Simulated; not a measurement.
CH$_{6}$Cl$_{2}$Si$_{2}$ and related structures: several calculations on one system

**1. Relaxation**

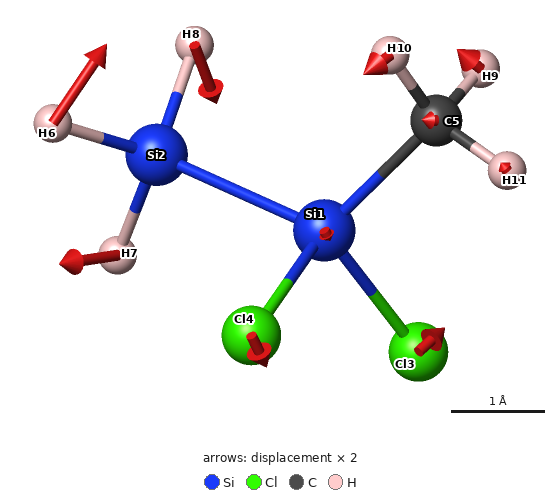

This is a relaxation of CH6Cl2Si2. The starting structure is drawn; red arrows show the displacements, 2 times their true length. The two geometries are superimposed by the best rigid fit.

The picture is a ball-and-stick view, seen at a tilt.



These are results of an electronic-structure code, RKS PBE0-D4/def2-TZVP, not measurements. Settings: force threshold 0.005 eV/Å; at most 200 steps.

Question: Describe the change and its energy.

Answer: The energy falls by 0.036 eV in 12 accepted moves (13 points after the start). Largest force component: 0.59 eV/Å at the start, 0.00058 eV/Å at the end. The line search rejected the trial step at point 5 of the run, counted from 0. H6 moves most after the best rigid fit: 0.52 Å. By element the largest moves are H 0.52 Å, Cl 0.24 Å, C 0.09 Å, Si 0.08 Å. Some distances before and after: Si1–Cl4 2.091 → 2.061 Å, Si1–Si2 2.344 → 2.337 Å, Si1–C5 1.848 → 1.854 Å. Among the angles between lasting bonds that change: Si2–Si1–C5 119.3° → 115.8°, Si1–Si2–H7 106.9° → 109.2°. Among other motions, groups turn about Si1–Si2 by about 25°.

**2. Relaxation**

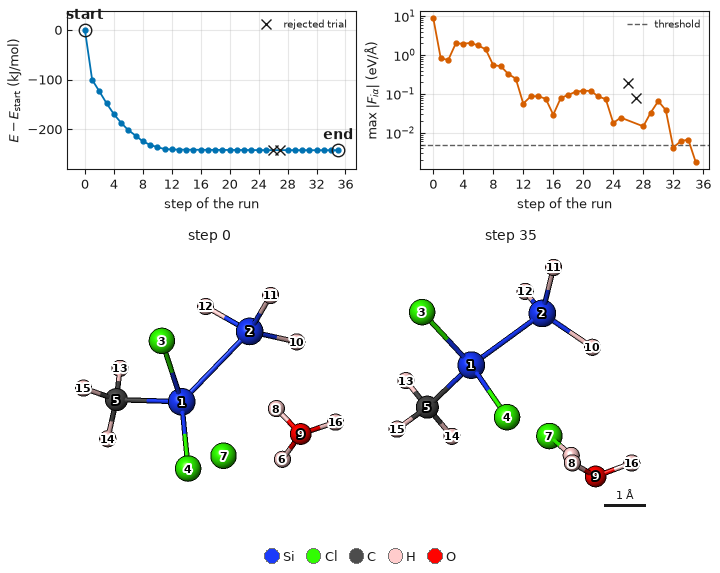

First and last geometry of a relaxation of CH$_{9}$Cl$_{3}$OSi$_{2}$ (started from a transition state, displaced along its imaginary mode), with the history of the run. A ball-and-stick model, seen at a tilt.

Level of theory: RKS PBE0-D4/def2-TZVP. (force threshold 0.005 eV/Å; at most 200 steps)

Did the run converge, and what did it change?

Answer. It converged. Over 33 accepted moves (35 points after the start) the energy falls by 242.1 kJ/mol. Largest force component: 9 eV/Å at the start, 0.0018 eV/Å at the end. The line search rejected the trial steps at points 26, 27 of the run, counted from 0. The largest move after the best rigid fit is that of Cl4, 1.43 Å. Largest moves by element: Cl 1.43 Å, H 1.37 Å, O 1.13 Å, Si 1.02 Å, C 0.41 Å. Some distances before and after: Si2–H8 2.121 → 3.859 Å, Si1–Cl7 2.457 → 4.150 Å, H6–O9 1.101 → 1.693 Å, Si2–Cl3 2.975 → 3.554 Å. New bonds form: H6–Cl7 (1.88 → 1.32 Å). Bonds break: H6–O9 (1.10 → 1.69 Å). Bond angles that change, for instance: Si2–Si1–Cl3 80.0° → 107.5°, Si1–Si2–H12 85.3° → 110.2°, Si2–Si1–Cl4 129.5° → 106.9°. The run took about 70 s of wall time on a shared GPU.

**3. Reaction**

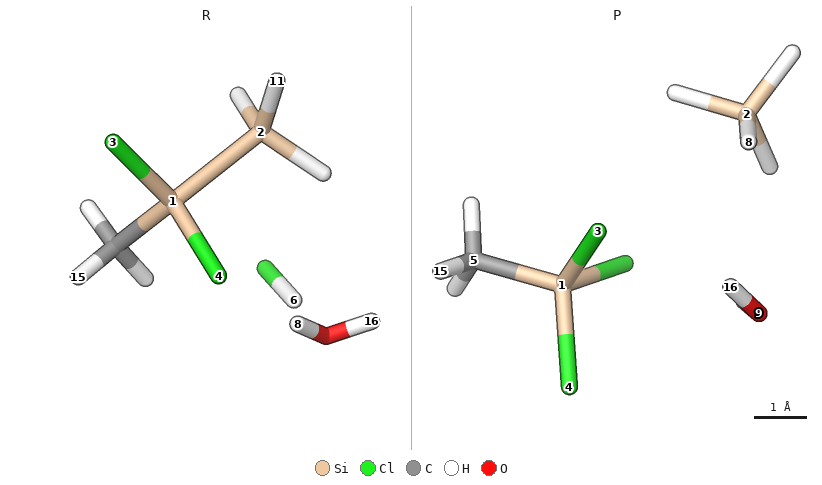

Reactant (R) and product (P) of one elementary step of CH9Cl3OSi2. Style: stick. Shown face on.

Stationary points at PBE0-D4/def2-TZVP, single-point energies with B2PLYP, SPW92 (LDA), RPA@PBE (def2-TZVPP where no basis is named). The energies are electronic, without zero-point or thermal terms, and both ends are the minima reached downhill from the saddle, with any fragments still in contact.

Q: What is the transition state like, and how high is the barrier?

A: Counted by bonded pieces, R holds CH₆Cl₂Si₂ + HCl + H₂O and P holds CH₃Cl₃Si + H₂O + SiH₄. From R over the saddle to P, bonds form: Cl–Si (4.15 → 2.36 → 2.05 Å), H–Si (3.86 → 1.84 → 1.48 Å), H–O (1.69 → 1.00 → 0.96 Å). Bonds break: Si–Si (2.34 → 2.52 → 4.91 Å), Cl–H (1.32 → 2.02 → 2.83 Å), H–O (0.97 → 1.27 → 3.40 Å). The saddle has one imaginary mode, 1052i cm⁻¹. With B2PLYP the barrier is 51.1 kcal/mol from R and 68.7 kcal/mol from P, and P lies 17.5 kcal/mol below R.

```csv
level,barrier from R (kcal/mol),barrier from P (kcal/mol),P less R (kcal/mol)
B2PLYP,51.1,68.7,−17.5
SPW92 (LDA),27.0,34.2,−7.2
RPA@PBE,50.4,68.6,−18.2
```

The saddle point in the same view, with dashed sticks for the bonds that form or break:

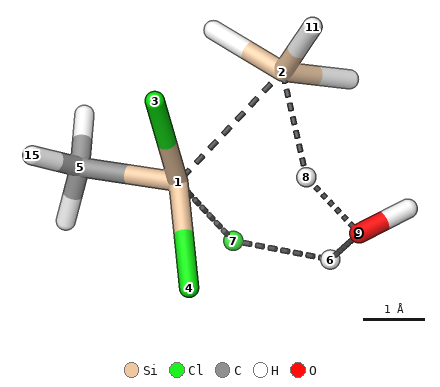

Hardware for the timed runs behind this: one NVIDIA H100 GPU, with 4 threads of AMD EPYC 7R13. The hosts and some GPUs were shared, and the program was a development build.
